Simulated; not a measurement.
**Atomic calculation, with input and output: Ge⁺**

System: Ge⁺ (Z = 32, 31 electrons) in the configuration [Ar] 3d10 4p1 4d2 (high spin).
Method: scalar-relativistic Kohn-Sham, r2SCAN, spin-polarised, spherical densities, finite nucleus (the in-house radial solver).

The input:
```
Z 32
configuration [Ar] 3d10 4p1 4d2
relativity scalar-relativistic
functional r2scan,r2scan
spin polarised
nucleus finite rms 4.0742 fm
c 137.035999084
```

Energies in input and log are in hartree, lengths in bohr (the nuclear radius in fm).

Hardware: 1 CPU thread, shared host.

Output:
```
1s      1   1.0000        -404.69386563
2s      1   1.0000         -51.57312372
2p      1   3.0000         -45.08575285
3s      1   1.0000          -7.09918873
3p      1   3.0000          -5.09043687
3d      1   5.0000          -1.81705300
4p      1   1.0000          -0.63921711
4d      1   2.0000          -0.22503493
1s      2   1.0000        -404.69116938
2s      2   1.0000         -51.57082409
2p      2   3.0000         -45.08236859
3s      2   1.0000          -7.09503574
3p      2   3.0000          -5.08562432
3d      2   5.0000          -1.80727816
4p      2   0.0000          -0.51925561
4d      2   0.0000          -0.12108882
Etot -2097.527367808115
Ekin 2135.597327392693
Encl -5034.704599493349
Eh 880.8893374271543
Exc -79.3094331346131
err 1.7007013745164928e-07
it 14
```

Orbitals:

| orbital | occupation | energy (eV) | ⟨r⟩ (bohr) | outer maximum (bohr) |
| --- | --- | --- | --- | --- |
| 1s up | 1 | −11012.3 | 0.04701 | 0.0307 |
| 1s down | 1 | −11012.2 | 0.04701 | 0.0307 |
| 2s up | 1 | −1403.4 | 0.2098 | 0.176 |
| 2s down | 1 | −1403.3 | 0.2097 | 0.176 |
| 2p up | 3 | −1226.8 | 0.1837 | 0.141 |
| 2p down | 3 | −1226.8 | 0.1837 | 0.141 |
| 3s up | 1 | −193.179 | 0.6232 | 0.542 |
| 3s down | 1 | −193.066 | 0.6233 | 0.542 |
| 3p up | 3 | −138.518 | 0.6460 | 0.543 |
| 3p down | 3 | −138.387 | 0.6459 | 0.544 |
| 3d up | 5 | −49.445 | 0.7253 | 0.506 |
| 3d down | 5 | −49.179 | 0.7197 | 0.506 |
| 4p up | 1 | −17.394 | 2.332 | 1.97 |
| 4p down | 0 | −14.130 | 2.280 | 1.92 |
| 4d up | 2 | −6.124 | 3.779 | 3.14 |

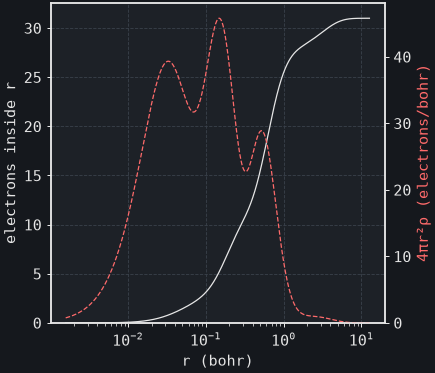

**Figure 1.** The number of electrons inside radius r (solid) and the radial density 4πr²ρ (dashed). The count levels off at 31 electrons. Half of them lie within 0.501 bohr, 90 % within 1.58 bohr and 99 % within 5.26 bohr. The radial density has minima at 0.0697 and 0.326 bohr, where the count stands at 2.1 and 11.0; these part the shells that the density resolves.

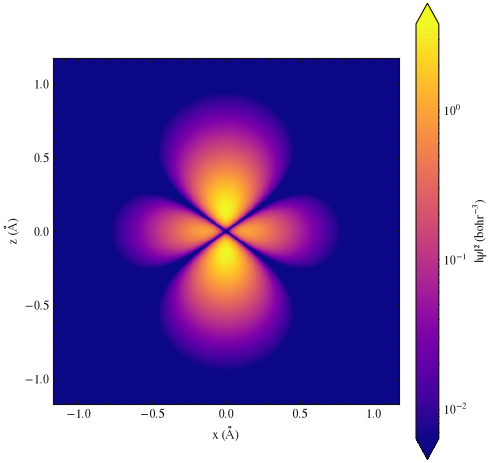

**Figure 2.** The 3d(z²) orbital of down spin. In the xz plane through the nucleus, the colour gives |ψ|² on a logarithmic scale. (1 bohr = 0.529 Å.) The radial function comes from the spherical calculation and is multiplied by a real spherical harmonic; the overall sign is chosen so that the largest lobe of P(r) is positive; at the scalar-relativistic level it is the large component. It has two nodal cones about z and no radial node. The maximum of P² lies at 0.506 bohr, ⟨r⟩ = 0.720 bohr, 90 % of the charge lies within 1.21 bohr, and the eigenvalue is −49.2 eV, with 5 electrons in the shell for this spin.

Summary:

- outcome: converged
- total energy: −2097.5274 hartree
- kinetic energy: 2135.5973 hartree
- electron–nucleus energy: −5034.7046 hartree
- Hartree energy: 880.889337 hartree
- exchange–correlation energy: −79.309433 hartree
- radius at density 0.001 e/bohr³: 4.99 bohr
- SCF iterations: 14

Run time: the run behind this took 0.4 s of wall time on one thread (processor not recorded).
